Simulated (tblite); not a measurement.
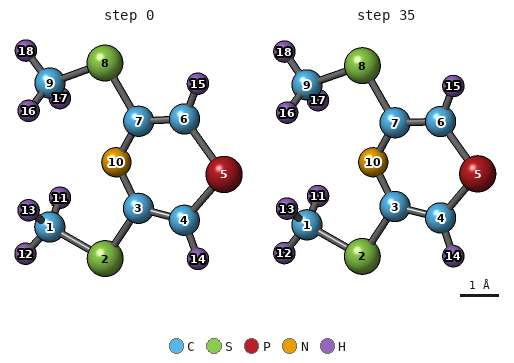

The structure of C$_{6}$H$_{8}$NPS$_{2}$ before (left) and after (right) a relaxation, at one scale.

A ball-and-stick model, seen at a tilt.

Computed with tblite, GFN2-xTB geometry optimisation, gas phase. 

> Describe what moved and what it gained.

The atom that moves furthest after the best rigid fit is P5 (0.10 Å). Largest moves by element: P 0.10 Å, H 0.08 Å, C 0.08 Å, S 0.07 Å, N 0.01 Å. Near-neighbour distances that change, for instance: P5–C6 1.842 → 1.730 Å, C4–P5 1.823 → 1.730 Å, C3–N10 1.368 → 1.321 Å, C7–S8 1.806 → 1.764 Å. Bond angles that change, for instance: H17–C9–H18 107.5° → 110.7°, S2–C1–H12 109.6° → 106.5°, H16–C9–H18 108.0° → 110.7°. Over 35 geometry steps the energy falls by 0.492 eV. Cost: 0.36 s on 1 thread of Arm Neoverse V1, with other jobs on the host.
